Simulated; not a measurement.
# Run report: Ca$_{8}$Ti$_{9}$O$_{24}$, geometry relaxation (part 1 of 2)

Ca$_{8}$Ti$_{9}$O$_{24}$ (defect cell, 41 atoms in the cell), computed with DFT, PBEsol, PAW, plane waves.

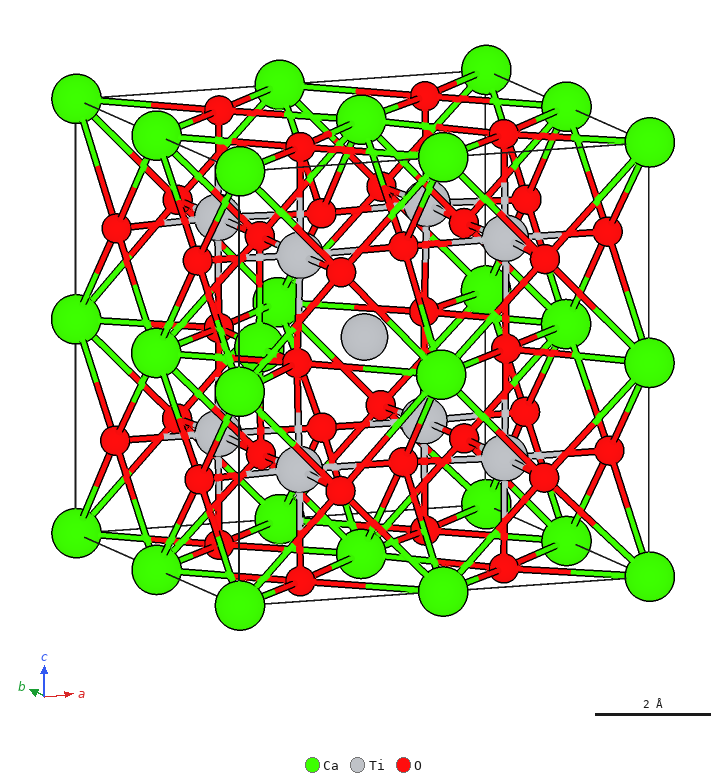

**Figure 1.** The structure as given in the input (ball-and-stick view of the cell of the calculation, seen slightly off an axis).

## Input file
```yaml
crystal:
  lattice:
    - [7.682614, 0.000000, 0.000000]
    - [0.000000, 7.682614, 0.000000]
    - [0.000000, 0.000000, 7.682614]
  atoms:
    - { symbol: Ca, position: [0.002605, 0.000321, 0.000298] }
    - { symbol: Ca, position: [0.000346, 0.996844, 0.493267] }
    - { symbol: Ca, position: [0.999173, 0.501364, 0.999042] }
    - { symbol: Ca, position: [0.997041, 0.498802, 0.499138] }
    - { symbol: Ca, position: [0.497498, 0.997812, 0.000036] }
    - { symbol: Ca, position: [0.493182, 0.999953, 0.499303] }
    - { symbol: Ca, position: [0.497861, 0.500494, 0.002856] }
    - { symbol: Ca, position: [0.249632, 0.501202, 0.494619] }
    - { symbol: Ti, position: [0.505906, 0.500640, 0.501732] }
    - { symbol: Ti, position: [0.246838, 0.250248, 0.255797] }
    - { symbol: Ti, position: [0.248601, 0.248309, 0.749322] }
    - { symbol: Ti, position: [0.249008, 0.751373, 0.254815] }
    - { symbol: Ti, position: [0.247014, 0.749517, 0.752744] }
    - { symbol: Ti, position: [0.748604, 0.251833, 0.248609] }
    - { symbol: Ti, position: [0.748500, 0.247053, 0.755352] }
    - { symbol: Ti, position: [0.749544, 0.747937, 0.251564] }
    - { symbol: Ti, position: [0.757534, 0.749372, 0.751164] }
    - { symbol: O, position: [0.248703, 0.248709, 0.998338] }
    - { symbol: O, position: [0.242145, 0.251922, 0.501010] }
    - { symbol: O, position: [0.251577, 0.752615, 0.998425] }
    - { symbol: O, position: [0.249023, 0.747829, 0.498686] }
    - { symbol: O, position: [0.745713, 0.249471, 0.994834] }
    - { symbol: O, position: [0.752280, 0.251794, 0.500065] }
    - { symbol: O, position: [0.752211, 0.747853, 0.998527] }
    - { symbol: O, position: [0.750509, 0.748831, 0.502274] }
    - { symbol: O, position: [0.003748, 0.250488, 0.248959] }
    - { symbol: O, position: [0.999773, 0.251205, 0.753181] }
    - { symbol: O, position: [0.996696, 0.748948, 0.255480] }
    - { symbol: O, position: [0.999450, 0.746958, 0.744423] }
    - { symbol: O, position: [0.500955, 0.250260, 0.255832] }
    - { symbol: O, position: [0.500911, 0.248696, 0.752574] }
    - { symbol: O, position: [0.502897, 0.753114, 0.251193] }
    - { symbol: O, position: [0.500532, 0.749759, 0.745383] }
    - { symbol: O, position: [0.246718, 0.997399, 0.248493] }
    - { symbol: O, position: [0.249089, 0.999915, 0.751429] }
    - { symbol: O, position: [0.252525, 0.498809, 0.248959] }
    - { symbol: O, position: [0.249975, 0.499135, 0.751318] }
    - { symbol: O, position: [0.746310, 0.004173, 0.244854] }
    - { symbol: O, position: [0.746600, 0.999983, 0.748716] }
    - { symbol: O, position: [0.749227, 0.501135, 0.251993] }
    - { symbol: O, position: [0.746542, 0.495637, 0.749112] }
  symmetry: { detect: false }
kpoints:
  mp_grid: { grid: [1, 1, 1], shift: [0.25, 0.25, 0.25] }
hamiltonian:
  xc: pbesol
scf:
  occupations: { method: fermi_dirac, width: 0.01 }
relax:
  f_tol: 0.03
  max_steps: 80
  escape_saddle: false
  adjacent_minimum: "off"
output:
  forces: true
  eigenvalues: true
  populations: true
```

Machine: 8 threads of Arm Neoverse-V1, 14 GiB of memory available, shared host.

Launched with:
```bash
dft run in.yaml --threads 8 --pin off --max-ram 13300MiB --runs-dir r --events-out ev --progress --plain
```

## Output
```
Pseudopotentials: kind: paw
Functional definition: PBEsol
  exchange = pbesol_x
  correlation = pbesol_c
Crystal: 41 atoms, lattice volume = 453.448 Å³
Basis set: ecut = 420 eV, 8829 PW (Γ), exchange–correlation on 108×108×108 points (8 copies of the dense FFT grid, shifted against one another)
Bands: 207, of which v1, the nominal top of the filled ones, is band 166 counted from 1 (165 counted from 0)
Symmetry: 1 space group operations
k-points: 1
Non-local potential: Ca, projectors of the file, l = 0: 3, l = 1: 2, l = 2: 2
Non-local potential: Ti, projectors of the file, l = 0: 3, l = 1: 2, l = 2: 3, l = 3: 1
Non-local potential: O, projectors of the file, l = 0: 2, l = 1: 2, l = 2: 1
PAW form: soft (Blöchl's): semilocal exchange-correlation on the pseudo side does not see the compensation charge
PAW frozen core: Ca, regenerated for the run's functional, and the local potential with it (the file was generated under x = pbe(κ = 0.804, μ = 0.2195149727645171), c = pbe(β = 0.06672455060314922))
PAW frozen core: Ti, regenerated for the run's functional, and the local potential with it (the file was generated under x = pbe(κ = 0.804, μ = 0.2195149727645171), c = pbe(β = 0.06672455060314922))
PAW frozen core: O, regenerated for the run's functional, and the local potential with it (the file was generated under x = pbe(κ = 0.804, μ = 0.2195149727645171), c = pbe(β = 0.06672455060314922))
PAW one-centre angular grid: Ca, 110 points (default); XC on 64 Gauss nodes
PAW one-centre angular grid: Ti, 590 points (default); XC on 64 Gauss nodes
PAW one-centre angular grid: O, 110 points (default); XC on 64 Gauss nodes
Initial density: superposition of atomic densities (neutral atoms: chi_scale 0, normalization atom), corrected by the library's trained network
Initial wavefunctions: pseudopotential atomic-orbital guess
Functional: x = pbesol(κ = 0.804, μ = 0.12345679012345678), c = pbesol(β = 0.046)
SCF iter   1: F=—  HF=-50126.975105 eV  |F-HF|=—  |Δ(HF+E_count)|=         —  Δρ=3.16e-2  dr2=8.66e0  ethr=1.77e-3  ⟨swp⟩=6.0  Hψ=857  notcnv=0  defer=22
preconditioner: auto → Resta (q_TF=auto, 2.590 Å⁻¹)  ε∞=5.4  [insulator: Δε(μ)=0.552 eV  Ē_g=12.999 eV  σ=0.010 eV  W_gap=1.00  n_scr=146 (ndim 8)  ℏωp=27.2 eV  f_vac=0.001  D(μ)=0.00/eV (n_scr^D=0)  ε∞_Penn≈5.4]
SCF iter   2: F=—  HF=-50125.608698 eV  |F-HF|=—  |Δ(HF+E_count)|=    1.37e0  Δρ=1.28e-2  dr2=1.48e0  ethr=1.77e-3  ⟨swp⟩=3.0  Hψ=348  notcnv=0  defer=32
SCF iter   3: F=—  HF=-50125.477250 eV  |F-HF|=—  |Δ(HF+E_count)|=   1.31e-1  Δρ=6.31e-3  dr2=2.36e-1  ethr=4.46e-4  ⟨swp⟩=2.0  Hψ=250  notcnv=0  defer=32
SCF iter   4: F=—  HF=-50125.467749 eV  |F-HF|=—  |Δ(HF+E_count)|=   9.50e-3  Δρ=1.90e-3  dr2=1.46e-2  ethr=7.10e-5  ⟨swp⟩=2.0  Hψ=186  notcnv=0  defer=32
SCF iter   5: F=—  HF=-50125.466823 eV  |F-HF|=—  |Δ(HF+E_count)|=   9.26e-4  Δρ=1.85e-3  dr2=1.88e-2  ethr=4.39e-6  ⟨swp⟩=3.0  Hψ=343  notcnv=0  defer=32
SCF iter   6: F=—  HF=-50125.465640 eV  |F-HF|=—  |Δ(HF+E_count)|=   1.18e-3  Δρ=6.35e-4  dr2=3.73e-3  ethr=4.39e-6  ⟨swp⟩=2.0  Hψ=215  notcnv=0  defer=32
SCF iter   7: F=—  HF=-50125.465508 eV  |F-HF|=—  |Δ(HF+E_count)|=   1.32e-4  Δρ=1.62e-4  dr2=1.60e-4  ethr=1.12e-6  ⟨swp⟩=2.0  Hψ=177  notcnv=0  defer=32
SCF iter   8: F=-50125.465489 eV  HF=-50125.465501 eV  |F-HF|=1.19e-5  |Δ(HF+E_count)|=   7.95e-6  Δρ=4.71e-5  dr2=1.51e-5  ethr=6.78e-9  ⟨swp⟩=17.0  Hψ=1331  notcnv=0
SCF 1 converged in 8 iterations: F = -50125.465489 eV  dr2 = 1.51e-5
  greatest PAW one-centre occupation: 0.999 electrons in one spin orbital (limit 2), on the Ti atom at site 14 (counted from 0), in its partial waves of l = 0
relax step   1: F+E_penalty+E_count = -50125.46548860 eV  Δ(F+E_penalty+E_count) = +0.000e0 eV  max|allowed force component| = 1.169e1 eV/Å  Δτ_max = 0.0000 Å  (8 SCF iters, dr2 threshold 2.25e-5 eV, accepted)
Initial density: handed on by an earlier stage of this run
Initial wavefunctions: those handed on with the density
iter 1 solved again at ethr=1.62e-3 eV; its pass at ethr=3.10e-3 eV (dr2=5.37e0 eV) is discarded
SCF iter   1: F=—  HF=-50130.462915 eV  |F-HF|=—  |Δ(HF+E_count)|=         —  Δρ=2.58e-2  dr2=5.39e0  ethr=1.62e-3  ⟨swp⟩=1.0  Hψ=909  notcnv=0  defer=17
preconditioner: auto → Resta (q_TF=auto, 2.590 Å⁻¹)  ε∞=5.4  [insulator: Δε(μ)=0.205 eV  Ē_g=13.023 eV  σ=0.010 eV  W_gap=1.00  n_scr=146 (ndim 8)  ℏωp=27.2 eV  f_vac=0.000  D(μ)=0.01/eV (n_scr^D=0)  ε∞_Penn≈5.4]
SCF iter   2: F=—  HF=-50129.792034 eV  |F-HF|=—  |Δ(HF+E_count)|=   6.71e-1  Δρ=1.17e-2  dr2=1.17e0  ethr=1.62e-3  ⟨swp⟩=3.0  Hψ=312  notcnv=0  defer=17
SCF iter   3: F=—  HF=-50129.661588 eV  |F-HF|=—  |Δ(HF+E_count)|=   1.30e-1  Δρ=6.38e-3  dr2=1.12e-1  ethr=3.51e-4  ⟨swp⟩=3.0  Hψ=315  notcnv=0  defer=26
SCF iter   4: F=—  HF=-50129.642518 eV  |F-HF|=—  |Δ(HF+E_count)|=   1.91e-2  Δρ=2.28e-3  dr2=1.67e-2  ethr=3.37e-5  ⟨swp⟩=3.0  Hψ=407  notcnv=0  defer=32
SCF iter   5: F=—  HF=-50129.639018 eV  |F-HF|=—  |Δ(HF+E_count)|=   3.50e-3  Δρ=7.81e-4  dr2=4.12e-3  ethr=5.03e-6  ⟨swp⟩=2.0  Hψ=342  notcnv=0  defer=32
SCF iter   6: F=—  HF=-50129.638760 eV  |F-HF|=—  |Δ(HF+E_count)|=   2.58e-4  Δρ=3.22e-4  dr2=3.45e-4  ethr=1.24e-6  ⟨swp⟩=2.0  Hψ=306  notcnv=0  defer=32
SCF iter   7: F=—  HF=-50129.638747 eV  |F-HF|=—  |Δ(HF+E_count)|=   1.22e-5  Δρ=1.17e-4  dr2=4.56e-5  ethr=3.01e-8  ⟨swp⟩=13.0  Hψ=1204  notcnv=0
SCF iter   8: F=-50129.638747 eV  HF=-50129.638750 eV  |F-HF|=3.24e-6  |Δ(HF+E_count)|=   2.79e-6  Δρ=4.41e-5  dr2=7.15e-6  ethr=1.37e-8  ⟨swp⟩=5.0  Hψ=659  notcnv=0
SCF 2 converged in 8 iterations: F = -50129.638747 eV  dr2 = 7.15e-6
relax step   2: F+E_penalty+E_count = -50129.63874693 eV  Δ(F+E_penalty+E_count) = -4.173e0 eV  max|allowed force component| = 4.698e0 eV/Å  Δτ_max = 0.1964 Å  (8 SCF iters, dr2 threshold 1.00e-4 eV, accepted)
preconditioner: auto → Resta (q_TF=auto, 2.590 Å⁻¹)  ε∞=5.3  [insulator: Δε(μ)=0.058 eV  Ē_g=13.063 eV  σ=0.010 eV  W_gap=0.89  n_scr=146 (ndim 8)  ℏωp=27.2 eV  f_vac=0.000  D(μ)=19.96/eV (n_scr^D=170)  ε∞_Penn≈5.3]
relax step   3: F+E_penalty+E_count = -50131.87554361 eV  Δ(F+E_penalty+E_count) = -2.237e0 eV  max|allowed force component| = 4.711e0 eV/Å  Δτ_max = 0.1949 Å  (10 SCF iters, dr2 threshold 1.00e-4 eV, accepted)
preconditioner: auto → Resta (q_TF=auto, 2.590 Å⁻¹)  ε∞=5.3  [insulator: Δε(μ)=0.146 eV  Ē_g=13.140 eV  σ=0.010 eV  W_gap=1.00  n_scr=146 (ndim 8)  ℏωp=27.2 eV  f_vac=0.000  D(μ)=0.26/eV (n_scr^D=0)  ε∞_Penn≈5.3]
relax step   4: F+E_penalty+E_count = -50133.55851179 eV  Δ(F+E_penalty+E_count) = -1.683e0 eV  max|allowed force component| = 6.740e0 eV/Å  Δτ_max = 0.1958 Å  (8 SCF iters, dr2 threshold 1.00e-4 eV, accepted)
preconditioner: auto → Resta (q_TF=auto, 2.590 Å⁻¹)  ε∞=5.2  [insulator: Δε(μ)=0.161 eV  Ē_g=13.220 eV  σ=0.010 eV  W_gap=1.00  n_scr=146 (ndim 8)  ℏωp=27.2 eV  f_vac=0.001  D(μ)=0.13/eV (n_scr^D=0)  ε∞_Penn≈5.2]
relax step   5: F+E_penalty+E_count = -50134.84718566 eV  Δ(F+E_penalty+E_count) = -1.289e0 eV  max|allowed force component| = 4.222e0 eV/Å  Δτ_max = 0.1932 Å  (9 SCF iters, dr2 threshold 1.00e-4 eV, accepted)
preconditioner: auto → Resta (q_TF=auto, 2.590 Å⁻¹)  ε∞=5.2  [insulator: Δε(μ)=0.095 eV  Ē_g=13.273 eV  σ=0.010 eV  W_gap=0.98  n_scr=146 (ndim 8)  ℏωp=27.2 eV  f_vac=0.001  D(μ)=3.44/eV (n_scr^D=18)  ε∞_Penn≈5.2]
relax step   6: F+E_penalty+E_count = -50135.58339686 eV  Δ(F+E_penalty+E_count) = -7.362e-1 eV  max|allowed force component| = 1.257e0 eV/Å  Δτ_max = 0.1949 Å  (6 SCF iters, dr2 threshold 1.00e-4 eV, accepted)
preconditioner: auto → Resta (q_TF=auto, 2.590 Å⁻¹)  ε∞=5.2  [insulator: Δε(μ)=0.085 eV  Ē_g=13.305 eV  σ=0.010 eV  W_gap=0.97  n_scr=146 (ndim 8)  ℏωp=27.2 eV  f_vac=0.001  D(μ)=5.61/eV (n_scr^D=26)  ε∞_Penn≈5.2]
relax step   7: F+E_penalty+E_count = -50136.51782099 eV  Δ(F+E_penalty+E_count) = -9.344e-1 eV  max|allowed force component| = 1.565e0 eV/Å  Δτ_max = 0.2000 Å  (8 SCF iters, dr2 threshold 1.00e-4 eV, accepted)
preconditioner: auto → Resta (q_TF=auto, 2.590 Å⁻¹)  ε∞=5.2  [insulator: Δε(μ)=0.101 eV  Ē_g=13.304 eV  σ=0.010 eV  W_gap=0.99  n_scr=146 (ndim 8)  ℏωp=27.2 eV  f_vac=0.001  D(μ)=2.53/eV (n_scr^D=6)  ε∞_Penn≈5.2]
relax step   8: F+E_penalty+E_count = -50137.56517745 eV  Δ(F+E_penalty+E_count) = -1.047e0 eV  max|allowed force component| = 1.060e0 eV/Å  Δτ_max = 0.1948 Å  (7 SCF iters, dr2 threshold 1.00e-4 eV, accepted)
preconditioner: auto → Resta (q_TF=auto, 2.590 Å⁻¹)  ε∞=5.2  [insulator: Δε(μ)=0.103 eV  Ē_g=13.262 eV  σ=0.010 eV  W_gap=0.99  n_scr=146 (ndim 8)  ℏωp=27.2 eV  f_vac=0.001  D(μ)=2.35/eV (n_scr^D=6)  ε∞_Penn≈5.2]
relax step   9: F+E_penalty+E_count = -50139.00516224 eV  Δ(F+E_penalty+E_count) = -1.440e0 eV  max|allowed force component| = 5.786e-1 eV/Å  Δτ_max = 0.1975 Å  (7 SCF iters, dr2 threshold 1.00e-4 eV, accepted)
preconditioner: auto → Resta (q_TF=auto, 2.590 Å⁻¹)  ε∞=5.3  [insulator: Δε(μ)=0.092 eV  Ē_g=13.170 eV  σ=0.010 eV  W_gap=0.98  n_scr=146 (ndim 8)  ℏωp=27.2 eV  f_vac=0.001  D(μ)=3.99/eV (n_scr^D=18)  ε∞_Penn≈5.3]
relax step  10: F+E_penalty+E_count = -50140.12325362 eV  Δ(F+E_penalty+E_count) = -1.118e0 eV  max|allowed force component| = 6.073e-1 eV/Å  Δτ_max = 0.2000 Å  (8 SCF iters, dr2 threshold 9.98e-5 eV, accepted)
preconditioner: auto → Resta (q_TF=auto, 2.590 Å⁻¹)  ε∞=5.3  [insulator: Δε(μ)=0.126 eV  Ē_g=13.065 eV  σ=0.010 eV  W_gap=1.00  n_scr=146 (ndim 8)  ℏωp=27.2 eV  f_vac=0.001  D(μ)=0.72/eV (n_scr^D=0)  ε∞_Penn≈5.3]
relax step  11: F+E_penalty+E_count = -50140.58866937 eV  Δ(F+E_penalty+E_count) = -4.654e-1 eV  max|allowed force component| = 2.449e-1 eV/Å  Δτ_max = 0.2000 Å  (8 SCF iters, dr2 threshold 1.00e-4 eV, accepted)
preconditioner: auto → Resta (q_TF=auto, 2.590 Å⁻¹)  ε∞=5.4  [insulator: Δε(μ)=0.180 eV  Ē_g=13.029 eV  σ=0.010 eV  W_gap=1.00  n_scr=146 (ndim 8)  ℏωp=27.2 eV  f_vac=0.003  D(μ)=0.05/eV (n_scr^D=0)  ε∞_Penn≈5.4]
relax step  12: F+E_penalty+E_count = -50140.68432787 eV  Δ(F+E_penalty+E_count) = -9.566e-2 eV  max|allowed force component| = 2.542e-1 eV/Å  Δτ_max = 0.2000 Å  (10 SCF iters, dr2 threshold 9.76e-6 eV, accepted)
preconditioner: auto → Resta (q_TF=auto, 2.590 Å⁻¹)  ε∞=5.4  [insulator: Δε(μ)=0.179 eV  Ē_g=13.032 eV  σ=0.010 eV  W_gap=1.00  n_scr=146 (ndim 8)  ℏωp=27.2 eV  f_vac=0.004  D(μ)=0.05/eV (n_scr^D=0)  ε∞_Penn≈5.4]
relax step  13: F+E_penalty+E_count = -50140.73265760 eV  Δ(F+E_penalty+E_count) = -4.833e-2 eV  max|allowed force component| = 3.040e-1 eV/Å  Δτ_max = 0.1908 Å  (10 SCF iters, dr2 threshold 1.05e-5 eV, accepted)
preconditioner: auto → Resta (q_TF=auto, 2.590 Å⁻¹)  ε∞=5.4  [insulator: Δε(μ)=0.177 eV  Ē_g=13.042 eV  σ=0.010 eV  W_gap=1.00  n_scr=146 (ndim 8)  ℏωp=27.2 eV  f_vac=0.004  D(μ)=0.06/eV (n_scr^D=0)  ε∞_Penn≈5.4]
relax step  14: F+E_penalty+E_count = -50140.79290562 eV  Δ(F+E_penalty+E_count) = -6.025e-2 eV  max|allowed force component| = 2.127e-1 eV/Å  Δτ_max = 0.2000 Å  (10 SCF iters, dr2 threshold 9.24e-5 eV, accepted)
preconditioner: auto → Resta (q_TF=auto, 2.590 Å⁻¹)  ε∞=5.3  [insulator: Δε(μ)=0.198 eV  Ē_g=13.068 eV  σ=0.010 eV  W_gap=1.00  n_scr=146 (ndim 8)  ℏωp=27.2 eV  f_vac=0.005  D(μ)=0.02/eV (n_scr^D=0)  ε∞_Penn≈5.3]
relax step  15: F+E_penalty+E_count = -50140.77152525 eV  Δ(F+E_penalty+E_count) = +2.138e-2 eV  max|allowed force component| = 3.216e-1 eV/Å  Δτ_max = 0.1431 Å  (8 SCF iters, dr2 threshold 2.22e-5 eV, rejected (line search))
preconditioner: auto → Resta (q_TF=auto, 2.590 Å⁻¹)  ε∞=5.4  [insulator: Δε(μ)=0.082 eV  Ē_g=13.049 eV  σ=0.010 eV  W_gap=0.97  n_scr=146 (ndim 8)  ℏωp=27.2 eV  f_vac=0.004  D(μ)=6.39/eV (n_scr^D=26)  ε∞_Penn≈5.4]
relax step  16: F+E_penalty+E_count = -50140.81610883 eV  Δ(F+E_penalty+E_count) = -2.320e-2 eV  max|allowed force component| = 8.766e-2 eV/Å  Δτ_max = 0.0716 Å  (11 SCF iters, accepted)
preconditioner: auto → Resta (q_TF=auto, 2.590 Å⁻¹)  ε∞=5.4  [insulator: Δε(μ)=0.137 eV  Ē_g=13.056 eV  σ=0.010 eV  W_gap=1.00  n_scr=146 (ndim 8)  ℏωp=27.2 eV  f_vac=0.004  D(μ)=0.41/eV (n_scr^D=0)  ε∞_Penn≈5.4]
relax step  17: F+E_penalty+E_count = -50140.82047322 eV  Δ(F+E_penalty+E_count) = -4.364e-3 eV  max|allowed force component| = 1.640e-1 eV/Å  Δτ_max = 0.0979 Å  (7 SCF iters, dr2 threshold 1.30e-6 eV, accepted)
preconditioner: auto → Resta (q_TF=auto, 2.590 Å⁻¹)  ε∞=5.4  [insulator: Δε(μ)=0.146 eV  Ē_g=13.054 eV  σ=0.010 eV  W_gap=1.00  n_scr=146 (ndim 8)  ℏωp=27.2 eV  f_vac=0.004  D(μ)=0.26/eV (n_scr^D=0)  ε∞_Penn≈5.4]
relax step  18: F+E_penalty+E_count = -50140.82383661 eV  Δ(F+E_penalty+E_count) = -3.363e-3 eV  max|allowed force component| = 1.599e-1 eV/Å  Δτ_max = 0.0667 Å  (8 SCF iters, dr2 threshold 4.57e-6 eV, accepted)
```

Time and hardware: the PBEsol relaxation behind this (41 atoms in its input) took 82 s on 8 threads of Arm Neoverse V1. The machine was shared, so the time is rough. The program was a development build.
